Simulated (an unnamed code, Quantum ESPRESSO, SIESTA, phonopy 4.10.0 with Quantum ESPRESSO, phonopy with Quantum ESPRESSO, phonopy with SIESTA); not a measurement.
# Rb3SCl (Pm-3m): what a setting does to phonons from forces

Aim: how the phonons of Rb3SCl (Pm-3m) from displaced cells move with one setting.

Program: Quantum ESPRESSO 7.5. Level of theory: DFT LDA, plane waves, GBRV ultrasoft pseudopotentials (first level). Results are calculated unless marked as measured.

The structure was built from a prototype and need not be the compound's stable phase.

**1. Starting point**

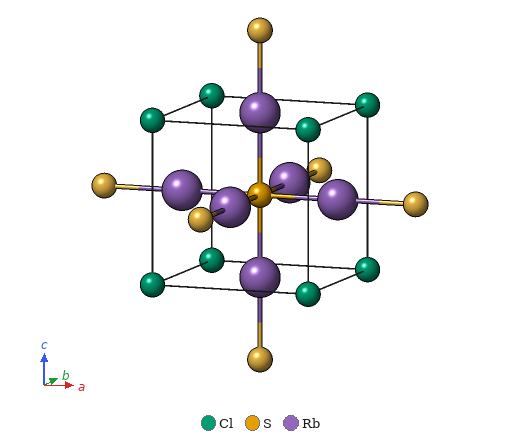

The starting structure, seen slightly off an axis (chlorine teal, sulfur orange, rubidium purple). Some periodic images of atoms are drawn too.

Coordinates:

```cif
data_structure
_symmetry_space_group_name_H-M 'P 1'
_symmetry_Int_Tables_number 1
_cell_length_a 6.3840
_cell_length_b 6.3840
_cell_length_c 6.3840
_cell_angle_alpha 90.000
_cell_angle_beta 90.000
_cell_angle_gamma 90.000
_cell_volume 260.18
loop_
_atom_site_label
_atom_site_type_symbol
_atom_site_fract_x
_atom_site_fract_y
_atom_site_fract_z
_atom_site_occupancy
Cl1 Cl 0.00000 0.00000 0.00000 1
S2 S 0.50000 0.50000 0.50000 1
Rb3 Rb 0.50000 0.50000 0.00000 1
Rb4 Rb 0.50000 0.00000 0.50000 1
Rb5 Rb 0.00000 0.50000 0.50000 1
```

**2. A probe with smearing**

A cheap run with smearing and empty bands tells whether the crystal has a gap, which sets the smearing width and the k meshes later on.

This step: DFT LDA, scalar-relativistic, plane waves, PAW; PAW set soft_1 (unnamed code).

input.yaml

```yaml
crystal:
  lattice:
    - [6.384, 0.0, 0.0]
    - [0.0, 6.384, 0.0]
    - [0.0, 0.0, 6.384]
  atoms:
    - { symbol: Cl, position: [0.0, 0.0, 0.0] }
    - { symbol: S, position: [0.5, 0.5, 0.5] }
    - { symbol: Rb, position: [0.5, 0.5, 0.0] }
    - { symbol: Rb, position: [0.5, 0.0, 0.5] }
    - { symbol: Rb, position: [0.0, 0.5, 0.5] }
kpoints:
  mp_grid: { grid: [4, 4, 4] }
hamiltonian:
  xc: lda
  pseudopotentials: { kind: paw, paw: { folder: soft_1 }, xc_functional: pbe }
scf:
  occupations: { method: gaussian, width: 0.1 }
output:
  forces: true
  stress: true
  eigenvalues: true
```

Command:

```
$ dft run input.yaml --threads 4 --pin off --max-ram 9216MiB --backend cpu --events-out ev --progress --plain --runs-dir out
```

Numbers of over 12 decimals in the logs are rounded to 6 here.

The log of the run:

```text
Engine: dft, x86_64-unknown-linux-gnu
Pseudopotentials: kind: paw
Pseudopotential: Cl, paw, valence charge 7, recommended cutoff 420 eV (normal), soft_1/Cl.paw
Pseudopotential: S, paw, valence charge 6, recommended cutoff 420 eV (normal), soft_1/S.paw
Pseudopotential: Rb, paw, valence charge 9, recommended cutoff 420 eV (normal), soft_1/Rb.paw
Functional definition: SPW92
  exchange = slater_x
  correlation = pw_c
Crystal: 5 atoms, lattice volume = 260.183 Å³
Basis set: ecut = 420 eV, 5041 PW (Γ)
Bands: 25, of which v1, the nominal top of the filled ones, is band 20 counted from 1 (19 counted from 0)
Symmetry: 48 space group operations
Space group: Pm-3m (ITA 221), of the structure as read, at distance tolerance 6.4e-5 Å
k-points: 10 of 64
Non-local potential: Cl, projectors of the file, l = 0: 2, l = 1: 2, l = 2: 1
Non-local potential: S, projectors of the file, l = 0: 2, l = 1: 2, l = 2: 1
[...]
Σ components = -11431.487851   (vs F -11431.487851, Δ=0.00e0)
--- Forces (eV/Å), atoms counted from 1 ---
  atom   1  Cl     0.00000000    -0.00000000    -0.00000000
  atom   2  S      0.00000000    -0.00000000     0.00000000
  atom   3  Rb     0.00000000    -0.00000000     0.00000000
  atom   4  Rb     0.00000000     0.00000000     0.00000000
  atom   5  Rb     0.00000000     0.00000000     0.00000000
  max |Σ_I F_I| component: 8.14e-30 eV/Å
--- Stress (GPa, compression-positive) ---
       -1.440575      -0.000000      -0.000000
       -0.000000      -1.440575       0.000000
       -0.000000       0.000000      -1.440575
  P = ⅓ Tr σ = -1.4406 GPa (-14.406 kbar)
--- Band table (eV; the first three rows and the last of 10) ---
  k-point 0: bands = [... 16 lower, -0.5358, 1.2433, 1.2433, 1.2433, 2.4411, 4.5834, 4.5834, 5.3177]
  k-point 1: bands = [... 16 lower, -0.5402, 0.8134, 1.2034, 1.2034, 2.8932, 4.5553, 4.8983, 5.4490]
  k-point 2: bands = [... 16 lower, -0.5446, 0.4635, 1.1653, 1.1653, 3.8101, 3.8415, 5.4451, 5.6307]
  k-point 9: bands = [... 16 lower, -0.5793, 0.3455, 0.3455, 0.3455, 4.9575, 5.1973, 5.1973, 5.1973]
[key lines of the parts left out:]
SCF converged after 10 iterations
Free energy (F): -11431.487851 eV
Fermi energy:    1.846859 eV
```

The job ended after 3.1 s (4 threads of Intel Xeon at 2.50GHz (Skylake/Cascade Lake), shared host; peak memory 0.51 GiB).

Worked out from the results:

- pressure: -1.441 GPa
- gap on the k-mesh: 1.198 eV
- volume per atom: 52.04 Å³

A gap of 1.2 eV opens on this mesh, so the crystal is taken as an insulator; the start stands at -1.4 GPa.

**3. The level's own cell, Quantum ESPRESSO LDA**

A level has its own equilibrium cell, which is sought here; levels that aren't relaxed below take the first one's cell. Plane waves with GBRV ultrasoft potentials: the basis doesn't move with the atoms and converges with the cutoff.

This step: DFT LDA, plane waves, GBRV ultrasoft pseudopotentials (Quantum ESPRESSO 7.5).

relax.py

```python
import os
import numpy as np
from ase.io import read, write
from ase.calculators.espresso import Espresso, EspressoProfile
from ase.constraints import FixSymmetry
from ase.optimize import BFGS
from ase.filters import FrechetCellFilter

def calculator(label):
    return Espresso(profile=EspressoProfile(command='mpirun -n 4 pw.x -nk 4', pseudo_dir=os.path.abspath('pseudo')), directory=label,
                    pseudopotentials={'Cl': 'Cl.upf', 'S': 'S.upf', 'Rb': 'Rb.upf'}, kpts=(4, 4, 4),
                    input_data=dict(ecutwfc=54.0, ecutrho=324.0, occupations='smearing', smearing='gaussian', degauss=0.002, conv_thr=1e-10,
                                    mixing_beta=0.7, electron_maxstep=200, tprnfor=True, tstress=True, disk_io='none'))

atoms = read('POSCAR')
atoms.set_constraint(FixSymmetry(atoms, symprec=1e-3))
atoms.calc = calculator('relax')
opt = BFGS(FrechetCellFilter(atoms), trajectory='relax.traj')
if not opt.run(fmax=0.002, steps=80):
    raise RuntimeError('relaxation not converged')
print('cell', atoms.cell.cellpar().round(4), 'volume per atom', round(atoms.get_volume() / len(atoms), 4))
```

POSCAR

```
Cl S  Rb
 1.0000000000000000
     6.3840000000000003    0.0000000000000000    0.0000000000000000
     0.0000000000000000    6.3840000000000003    0.0000000000000000
     0.0000000000000000    0.0000000000000000    6.3840000000000003
 Cl  S   Rb 
   1   1   3
Direct
  0.0000000000000000  0.0000000000000000  0.0000000000000000
  0.5000000000000000  0.5000000000000000  0.5000000000000000
  0.5000000000000000  0.5000000000000000  0.0000000000000000
  0.5000000000000000  0.0000000000000000  0.5000000000000000
  0.0000000000000000  0.5000000000000000  0.5000000000000000
```

Command:

```
$ python relax.py
```

The log of the run:

```text
[clock times left out]
Step          Energy          fmax
BFGS:    0    -2960.296435        0.473525
BFGS:    1    -2960.305878        0.463185
BFGS:    2    -2960.479410        0.100233
BFGS:    3    -2960.485478        0.021680
BFGS:    4    -2960.485844        0.000739
cell [ 6.07  6.07  6.07 90.   90.   90.  ] volume per atom 44.7299
```

Relaxation path:

| step | energy less that of the first step (eV) | volume (Å³) |
| --- | --- | --- |
| 1 | 0.0000 | 260.18 |
| 2 | -0.0094 | 259.13 |
| 3 | -0.1830 | 229.83 |
| 4 | -0.1890 | 222.34 |
| 5 | -0.1894 | 223.65 |

| conventional cell, symmetrised | before | after | change |
| --- | --- | --- | --- |
| a (Å) | 6.384 | 6.070 | -4.9 % |
| b (Å) | 6.384 | 6.070 | -4.9 % |
| c (Å) | 6.384 | 6.070 | -4.9 % |
| volume (Å³/atom) | 52.04 | 44.73 | -14.0 % |

Final coordinates:

```
Cl S Rb
1.0
     6.07001    0.00000    0.00000
     0.00000    6.07001    0.00000
     0.00000    0.00000    6.07001
Cl S Rb
1 1 3
Direct
  0.00000 0.00000 0.00000
  0.50000 0.50000 0.50000
  0.50000 0.50000 0.00000
  0.50000 0.00000 0.50000
  0.00000 0.50000 0.50000
```

Worked out from the results:

- volume per atom: 44.73 Å³

The cutoff is raised for this step, since the stress converges more slowly than the forces and a low one would shrink the cell.

**4. Displaced cells, Quantum ESPRESSO LDA (own cell)**

At the zone centre all cells move alike, so single atoms of the unit cell are moved, by 0.02 Å along the few directions that symmetry leaves unlike. A plane-wave run of another program serves as the yardstick of the series.

forces.py

```python
import os
import numpy as np
from ase.io import read, write
from ase.calculators.espresso import Espresso, EspressoProfile
from glob import glob

def calculator(label):
    return Espresso(profile=EspressoProfile(command='mpirun -n 4 pw.x -nk 4', pseudo_dir=os.path.abspath('pseudo')), directory=label,
                    pseudopotentials={'Cl': 'Cl.upf', 'S': 'S.upf', 'Rb': 'Rb.upf'}, kpts=(4, 4, 4),
                    input_data=dict(ecutwfc=40.0, ecutrho=240.0, occupations='smearing', smearing='gaussian', degauss=0.002, conv_thr=1e-10,
                                    mixing_beta=0.7, electron_maxstep=200, tprnfor=True, tstress=False, disk_io='none'))

forces = []
for name in sorted(glob('POSCAR-*')):
    atoms = read(name, format='vasp')
    atoms.calc = calculator(name.replace('POSCAR', 'disp'))
    forces.append(atoms.get_forces())
    print(name, 'energy', round(atoms.get_potential_energy(), 6), 'eV  largest force', round(float(abs(forces[-1]).max()), 5), 'eV/A', flush=True)
np.save('forces.npy', np.array(forces))
```

POSCAR

```
Cl S  Rb
 1.0000000000000000
     6.0700075999999985    0.0000000000000000    0.0000000000000000
     0.0000000000000000    6.0700075999999985    0.0000000000000000
     0.0000000000000000    0.0000000000000000    6.0700075999999985
 Cl  S   Rb 
   1   1   3
Direct
  0.0000000000000000  0.0000000000000000  0.0000000000000000
  0.5000000000000000  0.5000000000000000  0.5000000000000000
  0.5000000000000000  0.5000000000000000  0.0000000000000000
  0.5000000000000000  0.0000000000000000  0.5000000000000000
  0.0000000000000000  0.5000000000000000  0.5000000000000000
```

displace.py

```python
import phonopy
from phonopy.interface.calculator import read_crystal_structure, write_supercells_with_displacements

cell, info = read_crystal_structure('POSCAR', interface_mode='vasp')
ph = phonopy.Phonopy(cell, supercell_matrix=[1, 1, 1], primitive_matrix='P')
ph.generate_displacements(distance=0.02)
write_supercells_with_displacements('vasp', ph.supercell, ph.supercells_with_displacements)
ph.save('phonopy_disp.yaml')
print(len(ph.supercells_with_displacements), 'displaced supercells of', len(ph.supercell), 'atoms')
```

Command:

```
$ python displace.py
$ python forces.py
```

The log of the run:

```text
POSCAR-001 energy -2960.484216 eV  largest force 0.00843 eV/A
POSCAR-002 energy -2960.483397 eV  largest force 0.07426 eV/A
POSCAR-003 energy -2960.483669 eV  largest force 0.06821 eV/A
```

The largest force components lie between 0.0084 and 0.074 eV/Å. The forces are taken at 40 Ry, well under the cutoff of the relaxation, so they carry a larger basis error.

**5. From forces to phonons, Quantum ESPRESSO LDA (own cell)**

Forces over shifts give the constants, symmetry fills in the rest, and the drift of the forces is removed so that the acoustic modes vanish at Γ.

phonons.py

```python
import numpy as np
import phonopy

ph = phonopy.load('phonopy_disp.yaml', produce_fc=False, is_nac=False)
f = np.load('forces.npy')
ph.forces = f - f.mean(axis=1, keepdims=True)
ph.produce_force_constants()
ph.symmetrize_force_constants()
ph.run_qpoints([[0, 0, 0]])
print('THz', np.round(ph.qpoints.frequencies[0], 3))
ph.set_irreps([0, 0, 0], degeneracy_tolerance=0.05)
ph.show_irreps()
```

Command:

```
$ python phonons.py
```

The log of the run:

```text
THz [-2.12  -2.12  -2.12  -1.084 -1.084 -1.084 -0.    -0.     0.     1.914
  1.914  1.914  6.289  6.289  6.289]

-------------------------------
  Irreducible representations
-------------------------------
q-point: [0. 0. 0.]
Point group: m-3m
Point group at q-point: m-3m

Original rotation matrices:

     1         2         3         4         5         6
 --------  --------  --------  --------  --------  --------
  1  0  0  -1  0  0   0 -1  0   0  1  0  -1  0  0   1  0  0
  0  1  0   0 -1  0   1  0  0  -1  0  0   0 -1  0   0  1  0
  0  0  1   0  0 -1   0  0  1   0  0 -1   0  0  1   0  0 -1

     7         8         9        10        11        12
 --------  --------  --------  --------  --------  --------
  0  1  0   0 -1  0   1  0  0  -1  0  0   0 -1  0   0  1  0
 -1  0  0   1  0  0   0 -1  0   0  1  0  -1  0  0   1  0  0
  0  0  1   0  0 -1   0  0 -1   0  0  1   0  0 -1   0  0  1

    13        14        15        16        17        18
 --------  --------  --------  --------  --------  --------
 -1  0  0   1  0  0   0  1  0   0 -1  0   0  0  1   0  0 -1
  0  1  0   0 -1  0   1  0  0  -1  0  0   1  0  0  -1  0  0
  0  0 -1   0  0  1   0  0 -1   0  0  1   0  1  0   0 -1  0

    19        20        21        22        23        24
 --------  --------  --------  --------  --------  --------
  0  0  1   0  0 -1   0  0  1   0  0 -1   0  0  1   0  0 -1
  0 -1  0   0  1  0  -1  0  0   1  0  0   0  1  0   0 -1  0
  1  0  0  -1  0  0   0 -1  0   0  1  0  -1  0  0   1  0  0

    25        26        27        28        29        30
 --------  --------  --------  --------  --------  --------
  0  0 -1   0  0  1   0  0 -1   0  0  1   0  0 -1   0  0  1
  1  0  0  -1  0  0   0 -1  0   0  1  0  -1  0  0   1  0  0
  0 -1  0   0  1  0  -1  0  0   1  0  0   0  1  0   0 -1  0

    31        32        33        34        35        36
 --------  --------  --------  --------  --------  --------
  0  0 -1   0  0  1   0  1  0   0 -1  0   1  0  0  -1  0  0
[...]
37        38        39        40        41        42
 --------  --------  --------  --------  --------  --------
[...]
43        44        45        46        47        48
 --------  --------  --------  --------  --------  --------
[...]
Transformation matrix:

 1.000  0.000  0.000
 0.000  1.000  0.000
 0.000  0.000  1.000

Rotation matrices after transformation matrix:

     E         i        C4        S4       C4^2       sgh
 --------  --------  --------  --------  --------  --------
[...]
C4        S4       C4^2       sgh       C2        sgd
 --------  --------  --------  --------  --------  --------
[...]
C4^2       sgh       C2        sgd       C3        S6
 --------  --------  --------  --------  --------  --------
[...]
C2        sgd       C3        S6        C4        S4
 --------  --------  --------  --------  --------  --------
[...]
C3        S6        C2        sgd       C3        S6
 --------  --------  --------  --------  --------  --------
[...]
C4        S4        C3        S6        C4        S4
 --------  --------  --------  --------  --------  --------
[...]
0  1  0   0 -1  0   0  0  1   0  0 -1   0  0  1   0  0 -1
  1  0  0  -1  0  0   1  0  0  -1  0  0   0 -1  0   0  1  0

    C3        S6        C2        sgd       C3        S6
 --------  --------  --------  --------  --------  --------
  0 -1  0   0  1  0  -1  0  0   1  0  0   0 -1  0   0  1  0
  0  0  1   0  0 -1   0  0  1   0  0 -1   0  0 -1   0  0  1
 -1  0  0   1  0  0   0  1  0   0 -1  0   1  0  0  -1  0  0

    C2        sgd       C3        S6        C4        S4
 --------  --------  --------  --------  --------  --------
 -1  0  0   1  0  0   0  1  0   0 -1  0   1  0  0  -1  0  0
  0  0 -1   0  0  1   0  0 -1   0  0  1   0  0 -1   0  0  1
  0 -1  0   0  1  0  -1  0  0   1  0  0   0  1  0   0 -1  0

Character table:

  1 (  -2.120): T1u
    ( 3,   0.0) ( 3, 180.0) ( 1,   0.0) ( 1, 180.0) ( 1, 180.0) ( 1,   0.0)
    ( 1,   0.0) ( 1, 180.0) ( 1, 180.0) ( 1,   0.0) ( 1, 180.0) ( 1,   0.0)
    ( 1, 180.0) ( 1,   0.0) ( 1, 180.0) ( 1,   0.0) ( 0,   0.0) ( 0,   0.0)
    ( 1, 180.0) ( 1,   0.0) ( 0,   0.0) ( 0,   0.0) ( 1,   0.0) ( 1, 180.0)
    ( 0,   0.0) ( 0,   0.0) ( 1, 180.0) ( 1,   0.0) ( 0,   0.0) ( 0,   0.0)
    ( 1,   0.0) ( 1, 180.0) ( 0,   0.0) ( 0,   0.0) ( 1,   0.0) ( 1, 180.0)
    ( 0,   0.0) ( 0,   0.0) ( 1, 180.0) ( 1,   0.0) ( 0,   0.0) ( 0,   0.0)
    ( 1, 180.0) ( 1,   0.0) ( 0,   0.0) ( 0,   0.0) ( 1,   0.0) ( 1, 180.0)

  4 (  -1.084): T2u
    ( 3,   0.0) ( 3, 180.0) ( 1, 180.0) ( 1,   0.0) ( 1, 180.0) ( 1,   0.0)
    ( 1, 180.0) ( 1,   0.0) ( 1, 180.0) ( 1,   0.0) ( 1,   0.0) ( 1, 180.0)
    ( 1, 180.0) ( 1,   0.0) ( 1,   0.0) ( 1, 180.0) ( 0,   0.0) ( 0,   0.0)
    ( 1,   0.0) ( 1, 180.0) ( 0,   0.0) ( 0,   0.0) ( 1, 180.0) ( 1,   0.0)
    ( 0,   0.0) ( 0,   0.0) ( 1,   0.0) ( 1, 180.0) ( 0,   0.0) ( 0,   0.0)
    ( 1, 180.0) ( 1,   0.0) ( 0,   0.0) ( 0,   0.0) ( 1, 180.0) ( 1,   0.0)
    ( 0,   0.0) ( 0,   0.0) ( 1,   0.0) ( 1, 180.0) ( 0,   0.0) ( 0,   0.0)
    ( 1,   0.0) ( 1, 180.0) ( 0,   0.0) ( 0,   0.0) ( 1, 180.0) ( 1,   0.0)

  7 (   0.000): T1u
[...]
10 (   1.914): T1u
[...]
13 (   6.289): T1u
    ( 3,   0.0) ( 3, 180.0) ( 1,   0.0) ( 1, 180.0) ( 1, 180.0) ( 1,   0.0)
    ( 1,   0.0) ( 1, 180.0) ( 1, 180.0) ( 1,   0.0) ( 1, 180.0) ( 1,   0.0)
    ( 1, 180.0) ( 1,   0.0) ( 1, 180.0) ( 1,   0.0) ( 0,   0.0) ( 0,   0.0)
    ( 1, 180.0) ( 1,   0.0) ( 0,   0.0) ( 0,   0.0) ( 1,   0.0) ( 1, 180.0)
    ( 0,   0.0) ( 0,   0.0) ( 1, 180.0) ( 1,   0.0) ( 0,   0.0) ( 0,   0.0)
    ( 1,   0.0) ( 1, 180.0) ( 0,   0.0) ( 0,   0.0) ( 1,   0.0) ( 1, 180.0)
    ( 0,   0.0) ( 0,   0.0) ( 1, 180.0) ( 1,   0.0) ( 0,   0.0) ( 0,   0.0)
    ( 1, 180.0) ( 1,   0.0) ( 0,   0.0) ( 0,   0.0) ( 1,   0.0) ( 1, 180.0)
```

Worked out from the results:

```
highest optical zone-centre mode (no LO-TO term) : 209.8 cm⁻¹
lowest optical zone-centre mode                  : -70.7 cm⁻¹
```

No LO-TO term; unit eigenvectors of the mass-weighted matrix. The modes at Γ (shares of kinetic energy by element, %) (negative means imaginary):

| mode | frequency (cm⁻¹) | symmetry | Cl % | S % | Rb % |
| --- | --- | --- | --- | --- | --- |
| 1 | -70.7 | T1u | 69 | 2 | 29 |
| 2 | -70.7 | T1u | 69 | 2 | 29 |
| 3 | -70.7 | T1u | 69 | 2 | 29 |
| 4 | -36.1 | T2u | 0 | 0 | 100 |
| 5 | -36.1 | T2u | 0 | 0 | 100 |
| 6 | -36.1 | T2u | 0 | 0 | 100 |
| 7 | 0.0 | T1u | 11 | 10 | 79 |
| 8 | 0.0 | T1u | 11 | 10 | 79 |
| 9 | 0.0 | T1u | 11 | 10 | 79 |
| 10 | 63.8 | T1u | 20 | 20 | 60 |
| 11 | 63.8 | T1u | 20 | 20 | 60 |
| 12 | 63.8 | T1u | 20 | 20 | 60 |
| 13 | 209.8 | T1u | 0 | 68 | 31 |
| 14 | 209.8 | T1u | 0 | 68 | 31 |
| 15 | 209.8 | T1u | 0 | 68 | 31 |

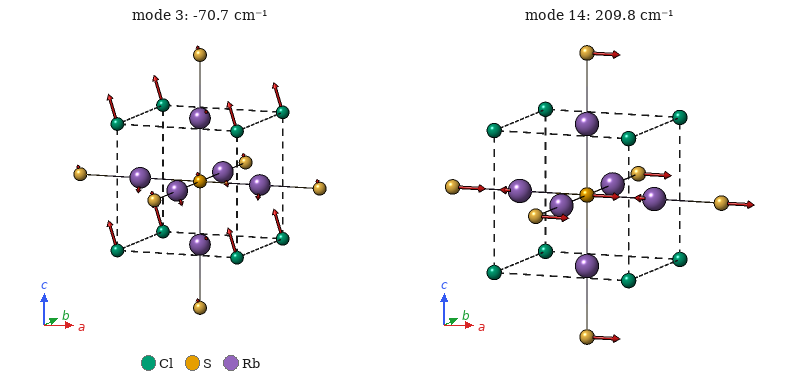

Displacement patterns of modes 3 and 14 at Γ; arrows are exaggerated. Some periodic images of atoms are drawn too.

The lowest optical mode at Γ is imaginary, 71i cm⁻¹.

**6. Forces on displaced atoms, energy shift 0.001 Ry**

The energy shift sets how far the orbitals reach: a small one means longer, softer and dearer orbitals. Strictly confined atomic orbitals (TZP) keep the basis small; forces then carry an error of the basis and a ripple from the real-space grid.

This step: DFT LDA, numerical atomic orbitals (TZP), PseudoDojo norm-conserving pseudopotentials converted to PSML (SIESTA 5.4.2).

forces.py

```python
import os
import numpy as np
from ase.io import read, write
from ase.units import Rydberg
from ase.calculators.siesta import Siesta
from ase.calculators.siesta.parameters import Species
from glob import glob

def calculator(label):
    return Siesta(label='siesta', directory=label, command='mpirun -n 4 siesta < PREFIX.fdf > PREFIX.out', xc='PW92', basis_set='TZP',
                  energy_shift=0.001 * Rydberg, mesh_cutoff=800 * Rydberg, spin='non-polarized', pseudo_path=os.path.abspath('pseudo'), symlink_pseudos=True,
                  species=[Species(symbol=e, basis_set='TZP', pseudopotential=e + '.psml') for e in ['Cl', 'S', 'Rb']],
                  fdf_arguments={'kgrid.MonkhorstPack': ['4 0 0 0.0', '0 4 0 0.0', '0 0 4 0.0'], 'SCF.DM.Tolerance': 1e-6, 'MaxSCFIterations': 200, 'SCF.MustConverge': True,
                                 'ElectronicTemperature': '0.01 eV', 'SCF.Mixer.Weight': 0.2, 'SCF.Mixer.History': 8, 'Diag.ParallelOverK': True,
                                 'Grid.CellSampling': ['0.5 0.5 0.0', '0.5 0.0 0.5', '0.0 0.5 0.5']})

forces = []
for name in sorted(glob('POSCAR-*')):
    atoms = read(name, format='vasp')
    atoms.calc = calculator(name.replace('POSCAR', 'disp'))
    forces.append(atoms.get_forces())
    print(name, 'energy', round(atoms.get_potential_energy(), 6), 'eV  largest force', round(float(abs(forces[-1]).max()), 5), 'eV/A', flush=True)
np.save('forces.npy', np.array(forces))
```

POSCAR is that of step 4.

displace.py is that of step 4.

Command:

```
$ python displace.py
$ python forces.py
```

The log of the run:

```text
POSCAR-001 energy -2964.747309 eV  largest force 0.00835 eV/A
POSCAR-002 energy -2964.746134 eV  largest force 0.11427 eV/A
POSCAR-003 energy -2964.746567 eV  largest force 0.10126 eV/A
```

The largest force components lie between 0.0083 and 0.11 eV/Å.

(Part 1 of 3 ends here.)

[Host names and launcher messages were left out of these logs when they were recorded.]

[Logs are printed without paths, hosts, clocks, repeated set-up lines and the standing remarks that a program may print on its own settings, such as how far it seeks lower states.]

[Hosts, paths, dates, database ids (printed as entryN), source tags and the programs' standing remarks are cut or masked in the printed files.]
